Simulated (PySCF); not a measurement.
SiHBrF₂: excited-state calculation

System: SiHBrF₂.
Method: TDDFT PBE0/def2-SVPD, vertical, gas phase, core orbitals frozen in the response (PySCF 2.14.0).

The geometry comes from this level: GFN2-xTB.

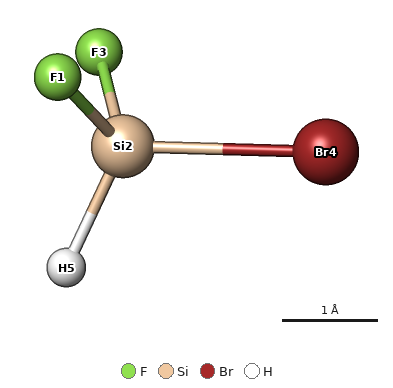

Fig. 1: The input geometry (ball-and-stick view, seen at a tilt; atoms are numbered from 1 in the order of the input). Bond lengths as drawn: Br–Si 2.17 Å, F–Si 1.59 Å and H–Si 1.43 Å.

## Key numbers

```json
{"quantity": "outcome", "value": "converged"}
{"quantity": "total energy", "value": "−3062.949192 hartree"}
{"quantity": "HOMO", "value": "−9.35 eV"}
{"quantity": "LUMO", "value": "−0.10 eV"}
{"quantity": "dipole moment", "value": "1.62 D"}
{"quantity": "mean polarisability", "value": "44.21 a.u."}
{"quantity": "lowest singlet excitation", "value": "7.77 eV"}
{"quantity": "hardware", "value": "1 CPU thread, shared host"}
{"quantity": "wall time", "value": "9.1 s"}
{"quantity": "peak memory", "value": "0.49 GiB"}
```

## Remarks

Spin–orbit coupling is left out, which matters for the heavy atoms.

## Input file
```
{"job": {"kind": "uv", "xc": "PBE0", "basis": "def2-SVPD", "nstates": 6, "ntriplets": 2}, "charge": 0, "multiplicity": 1}
F     -0.680383     1.253572    -0.695840
Si    -0.110639    -0.000683     0.088241
F     -0.670135    -1.237407    -0.730320
Br     2.047504     0.009691    -0.119732
H     -0.577725    -0.022321     1.440466
```

The first line tells a small driver script what to run in PySCF; the rest is the geometry in Å.

Command:
```bash
OMP_NUM_THREADS=1 python <driver script> task.json out
```

## What the program printed
```
coarse grid: 26816 points
cycle   1  E = -3062.8730594399  dE = -6.790e-01  |g| = 6.545e-01  |ddm| = 2.928e+00
cycle   2  E = -3062.7780138608  dE =  9.505e-02  |g| = 1.014e+00  |ddm| = 1.491e+00
cycle   3  E = -3062.9489400895  dE = -1.709e-01  |g| = 4.407e-02  |ddm| = 7.891e-01
cycle   4  E = -3062.9492748882  dE = -3.348e-04  |g| = 1.680e-02  |ddm| = 9.342e-02
cycle   5  E = -3062.9493551499  dE = -8.026e-05  |g| = 5.404e-03  |ddm| = 3.194e-02
cycle   6  E = -3062.9493603650  dE = -5.215e-06  |g| = 4.036e-04  |ddm| = 6.428e-03
final grid: 53584 points
cycle   7  E = -3062.9491923453  dE = -2.805e-08  |g| = 3.320e-04  |ddm| = 1.470e-03
cycle   8  E = -3062.9491923488  dE = -3.536e-09  |g| = 2.993e-04  |ddm| = 6.396e-04
cycle   9  E = -3062.9491923591  dE = -1.022e-08  |g| = 2.339e-05  |ddm| = 3.039e-04
cycle  10  E = -3062.9491923592  dE = -1.264e-10  |g| = 5.762e-06  |ddm| = 2.384e-05
```

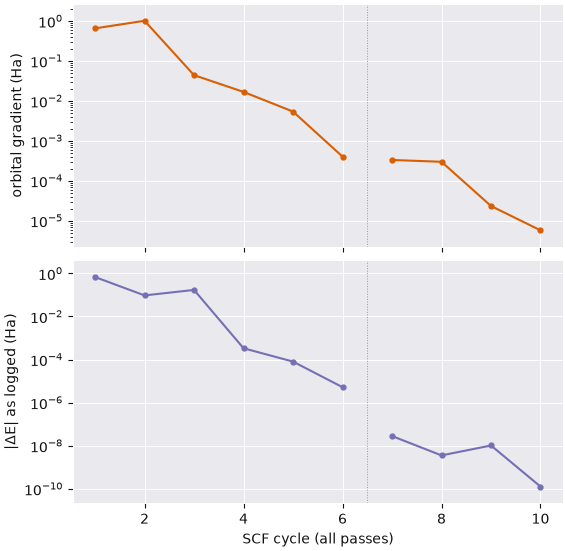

Fig. 2: Convergence of the self-consistent field: orbital gradient and size of the energy change against the SCF cycle. The dotted line marks the change from a coarse to the final integration grid. The first 6 cycles use a coarse grid, the final grid takes over at cycle 7, and the field converges after 10 cycles in all.

```
converged SCF energy = -3062.9491923592

Static polarisability (au): isotropic 44.208, principal 39.359 40.010 53.254

Singlet excitations
state   eV       nm        f      main configurations
  1   7.7703    159.6   0.02091   H-1->L 0.94
  2   7.7944    159.1   0.03930   H->L 0.95
  3   7.9289    156.4   0.00126   H->L+1 0.95
  4   8.1591    152.0   0.02210   H-1->L+1 0.84
  5   8.6227    143.8   0.02138   H-1->L+2 0.93
  6   8.7810    141.2   0.06726   H->L+2 0.84

Triplet excitations (Tamm-Dancoff, eV): 7.2084 7.2554
```

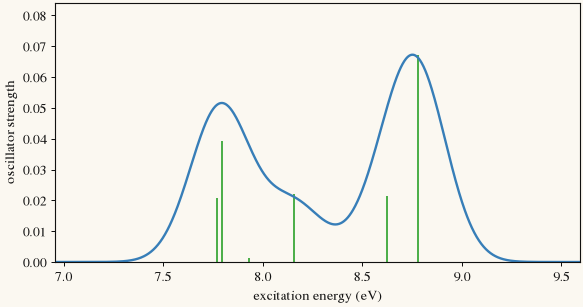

Fig. 3: Computed excitations as sticks (degenerate states added up, dark ones marked on the axis), with a Gaussian envelope of 0.35 eV full width at half maximum, scaled to the tallest. Of the 6 states the lowest lies at 7.77 eV (f = 0.021); the strongest line is at 8.78 eV, or 141 nm (f = 0.067).

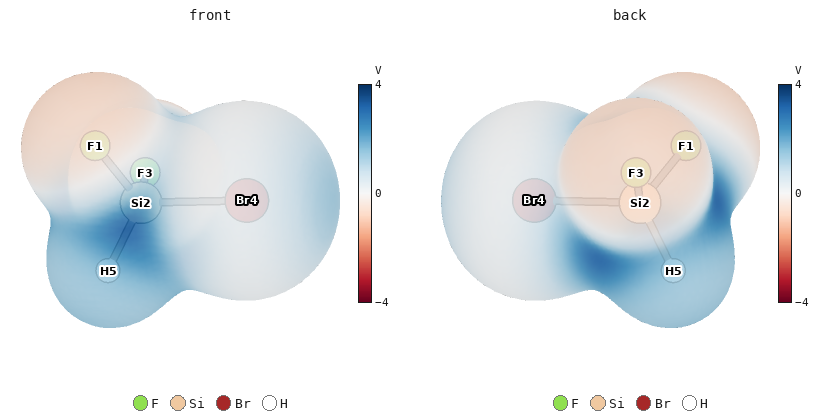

Fig. 4: The electrostatic potential painted on the density surface at 0.004 e/bohr³, seen at a tilt and from behind; red is negative and blue positive. A positive charge is drawn to the negative regions and a negative charge to the positive ones. Its dipole moment is 1.62 D.

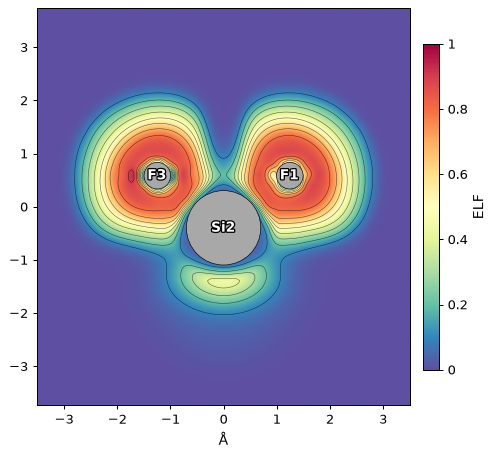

Fig. 5: Electron localisation function on the plane of atoms F1, Si2 and F3. Grey discs, where drawn, cover atomic cores. The section cuts through F and Si sites. Si–F (1.59 Å): the ELF peaks at about 0.85 between the atoms.

Hardware: one thread of Arm Neoverse V1. The machine was shared with other jobs.
